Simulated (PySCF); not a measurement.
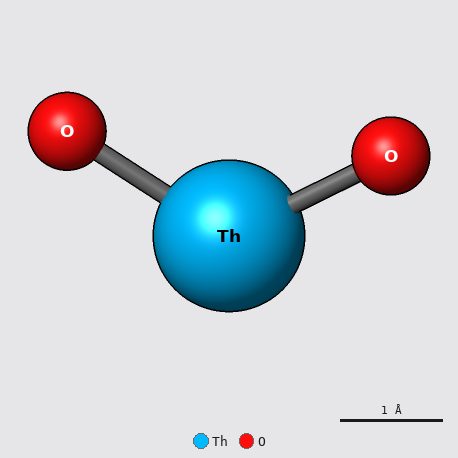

A ball-and-stick model of a molecule. Every bond is drawn as one stick, whatever its order.

Charge 0, singlet. The computed structure is the end point of a BP86/RSC97/def2-TZVP with core potentials optimisation.

Count the atoms of each element.

Answer. ThO₂, 3 atoms: 1 thorium and 2 oxygen.

How many bonds of each kind are drawn?

Answer. 2 O–Th. Sticks follow a distance rule.

Give the symmetry (Schoenflies symbol).

Answer. C2v.

More results for the same structure follow; atom numbers are the same in all pictures, views and colours differ.

## Geometry

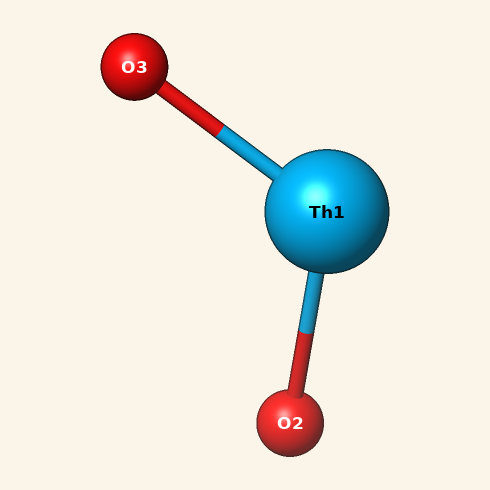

Numbered structure.

How are the neighbours of atom 1 arranged?

Answer. Th1 has 2 neighbours (O2 at 1.91, O3 at 1.91 Å); the arrangement is bent.

## Electronic properties

Level of theory: RKS-based BP86, Th Stuttgart RSC 1997 with ECP60, O def2-TZVP; scalar-relativistic core potentials; density fitting (PySCF 2.14.0).

Estimate the ideal-gas entropy at 298 K (rigid rotor, harmonic).

Answer. 286.1 J/(mol K).

Give the mean static polarisability at this level.

Answer. 49.0 bohr³.

What is the HOMO energy (Kohn–Sham orbital)?

Answer. −5.33 eV.

Estimate the harmonic zero-point energy.

Answer. 10.2 kJ/mol.

## Vibrations

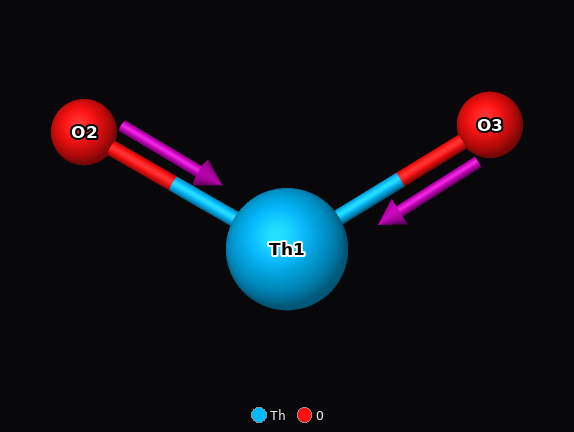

The arrows show one normal mode. Harmonic vibrations computed with RKS-based BP86, Th Stuttgart RSC 1997 with ECP60, O def2-TZVP; scalar-relativistic core potentials; density fitting (PySCF 2.14.0) at a stationary point of the same level.

Describe the motion.

Answer. Mostly in-phase stretching of 2 Th–O bonds.

At what wavenumber does it lie?

Answer. 805 cm⁻¹, symmetry a1 in C2v, infrared intensity 98 km/mol; it is mode 3 of 3 counted from the lowest.

## Dipole moment

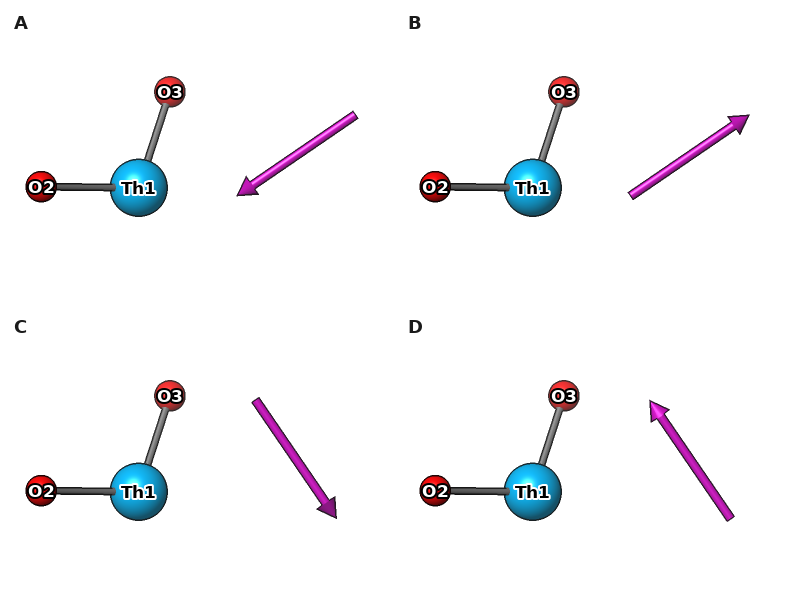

The same molecule four times, each with an arrow. Method: RKS-based BP86, Th Stuttgart RSC 1997 with ECP60, O def2-TZVP; scalar-relativistic core potentials; density fitting (PySCF 2.14.0).

Which arrow points along the dipole moment, from the negative to the positive end?

Answer. C. The dipole moment is 6.43 D; it points from the side of O2, O3 to the side of Th1 (the outermost atoms at the two ends).

The search tried a few shapes and spins; others may lie lower.

Timing: the PySCF run behind this (3 atoms in its input) took 37 s of wall time on 4 threads (processor not recorded).
